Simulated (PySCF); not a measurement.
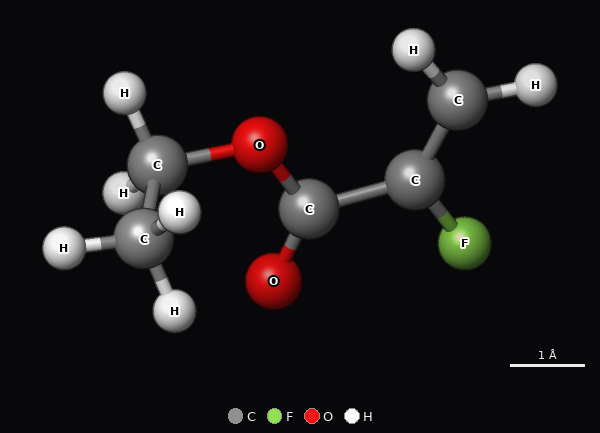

Figure 1. The structure (ball-and-stick view, seen at a tilt).

Single-point calculation of C$_{5}$H$_{7}$FO$_{2}$

C$_{5}$H$_{7}$FO$_{2}$, computed with B3LYP/def2-TZVP single-point energy, IEF-PCM chloroform (PySCF 2.14.0).

The geometry comes from this level: PBE0-D3(BJ)/def2-SVP.

**Input file**
```
{"job": {"xc": "B3LYP", "basis": "def2-TZVP", "solvent": "chloroform", "kind": "sp"}, "charge": 0, "multiplicity": 1}
C     -2.929198    -0.122574     0.763200
C     -2.132061    -0.632551    -0.173110
F     -2.608307    -1.309226    -1.207224
C     -0.642595    -0.527599    -0.204868
O      0.034333    -1.017442    -1.068200
O     -0.176081     0.165232     0.835257
C      1.240956     0.341464     0.906444
C      1.702988     1.498791     0.051446
H     -2.493190     0.427321     1.595478
H     -4.011060    -0.252735     0.700391
H      1.730391    -0.595262     0.600001
H      1.445911     0.519730     1.970774
H      2.782997     1.657703     0.188843
H      1.521080     1.292960    -1.012888
H      1.180113     2.425598     0.330194
```

The first line tells a small driver script what to run in PySCF; the rest is the geometry in Å.

Hardware: 1 CPU thread, shared host.

Command:
```bash
OMP_NUM_THREADS=1 python <driver script> task.json out
```

**Log**
```
coarse grid: 13032 points
cycle   1  E = -445.0111416259  dE =  1.211e+00  |g| = 1.080e+00  |ddm| = 3.039e+00
cycle   2  E = -444.5099582530  dE =  5.012e-01  |g| = 1.984e+00  |ddm| = 2.118e+00
cycle   3  E = -445.1988946101  dE = -6.889e-01  |g| = 2.981e-01  |ddm| = 1.601e+00
cycle   4  E = -445.2132640271  dE = -1.437e-02  |g| = 1.277e-01  |ddm| = 2.566e-01
cycle   5  E = -445.2157637470  dE = -2.500e-03  |g| = 3.473e-02  |ddm| = 8.464e-02
cycle   6  E = -445.2160139254  dE = -2.502e-04  |g| = 6.934e-03  |ddm| = 2.683e-02
cycle   7  E = -445.2160226513  dE = -8.726e-06  |g| = 2.380e-03  |ddm| = 5.593e-03
final grid: 127664 points
cycle   8  E = -445.2123934513  dE = -7.513e-05  |g| = 6.606e-03  |ddm| = 6.818e-02
cycle   9  E = -445.2123830650  dE =  1.039e-05  |g| = 9.665e-03  |ddm| = 1.022e-02
cycle  10  E = -445.2124023711  dE = -1.931e-05  |g| = 1.643e-03  |ddm| = 5.969e-03
cycle  11  E = -445.2124028316  dE = -4.605e-07  |g| = 4.695e-04  |ddm| = 1.180e-03
cycle  12  E = -445.2124028620  dE = -3.042e-08  |g| = 2.330e-04  |ddm| = 3.699e-04
cycle  13  E = -445.2124028718  dE = -9.761e-09  |g| = 4.341e-05  |ddm| = 1.568e-04
cycle  14  E = -445.2124028721  dE = -3.711e-10  |g| = 1.226e-05  |ddm| = 4.677e-05
```

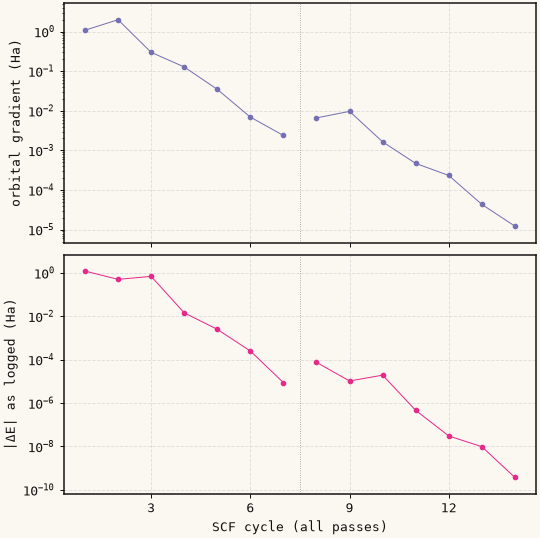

Figure 2. Convergence of the self-consistent field: orbital gradient and size of the energy change against the SCF cycle. The dotted line marks the change from a coarse to the final integration grid. The first 7 cycles use a coarse grid, the final grid takes over at cycle 8, and the field converges after 14 cycles in all.

```
converged SCF energy = -445.2124028721
```

**Summary**

| quantity | value |
| --- | --- |
| outcome | converged |
| total energy | −445.212403 hartree |
| HOMO | −7.76 eV |
| LUMO | −1.69 eV |
| dipole moment | 3.98 D |
| wall time | 26 s |
| peak memory | 1.1 GiB |

Hardware: one thread of Arm Neoverse V1. The machine was shared with other jobs.
